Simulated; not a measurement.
# CH₄FNSi (SMILES N=C[SiH2]F): what the fields show

```xyz
8

N     0.2573    1.3356   -1.0171
C     0.0435    0.8016    0.1215
Si   -0.1047   -1.0869    0.1367
F    -0.3707   -1.5659    1.6752
H     0.3267    2.3610   -0.9544
H    -0.0543    1.3850    1.0627
H     1.1605   -1.7086   -0.3324
H    -1.2584   -1.5217   -0.6923
```

The calculation used an electronic-structure code, RKS B3LYP/def2-SVP.

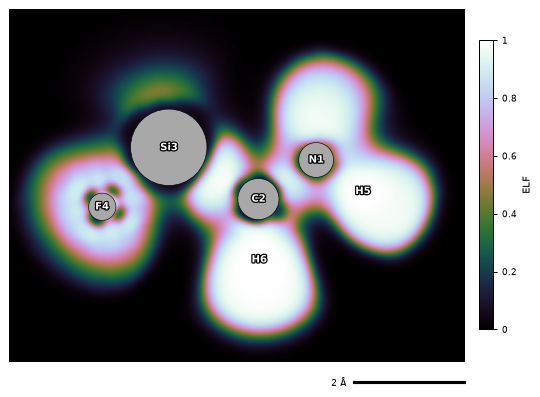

Figure 1. ELF on the plane of atoms C2, N1 and H5. Grey discs cover the atomic cores.

What do the fields say about this system?

Answer. Atoms in the plane: N, C, Si, F and H.
C–N (1.28 Å): the ELF peaks at about 0.90 between the atoms; a covalent bond.
Si–F (1.63 Å): the ELF peaks at about 0.85 in the valence shell of F, 0.6 Å from its nucleus, and is about 0.50 at the midpoint.
C–Si (1.89 Å): the ELF peaks at about 1 between the atoms; a covalent bond.
N–H (1.03 Å): the ELF climbs to about 1 towards the hydrogen, as it does in any bond to H; a covalent bond by its length.
C–H (1.11 Å): the ELF climbs to about 1 towards the hydrogen; a covalent bond by its length.
The ELF also peaks beside F4 and N1, away from the bonds: lone-pair regions.

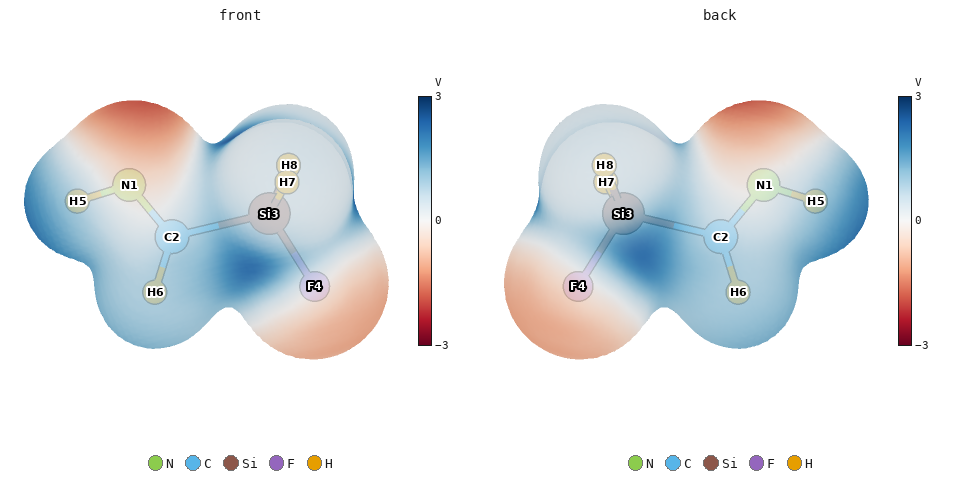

Figure 2. The molecular electrostatic potential painted on the density surface at 0.004 e/bohr³, seen from the front and from behind; the colour scale runs from red (negative) to blue (positive).

Which sites attract a positive test charge, and which a negative one?

Answer. A positive charge is drawn to the negative regions and a negative charge to the positive ones. The most negative region (about −1.8 V) lies over N1, the most positive (about +2.4 V) over Si3. N1 is a likely acceptor of a hydrogen bond.

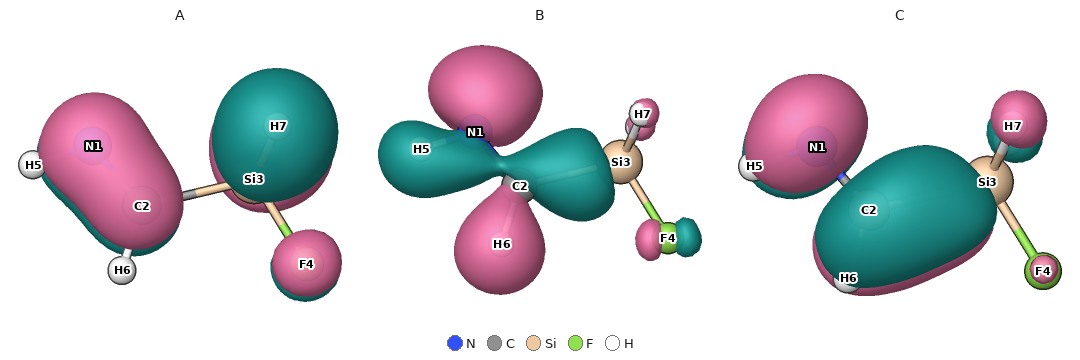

Figure 3. Three frontier orbitals at ±0.1 Å⁻³ᐟ² (teal and pink are the two phases), in no order.

Which picture is the HOMO−1, the HOMO and the LUMO?

Answer. A is the HOMO−1 (−8.95 eV). Its weight (Hirshfeld) is mainly on N1 (about 25 %), Si3 (about 20 %), C2 (about 15 %), H7 (about 15 %), H8 (about 15 %) and F4 (about 5 %). B is the HOMO (−7.29 eV). Its weight (Hirshfeld) is mainly on N1 (about 55 %), C2 (about 15 %), H6 (about 10 %), Si3 (about 10 %) and H5 (about 5 %). C is the LUMO (−1.28 eV). Its weight (Hirshfeld) is mainly on N1 (about 35 %) and C2 (about 35 %); π-antibonding (π*) across N1–C2.

What is the HOMO–LUMO gap?

Answer. 6.01 eV between the orbital energies.

Timing: the B3LYP/def2-SVP relaxation behind this (8 atoms in its input) took 40 s of wall time on one thread of Arm Neoverse N1, with a peak memory of 0.15 GiB. The command was `dft run input.yaml --threads 1 --pin off --max-ram 2048MiB --backend cpu --events-out ev --progress --plain --runs-dir out`. The host was shared, so the time is rough. The program was a development build.
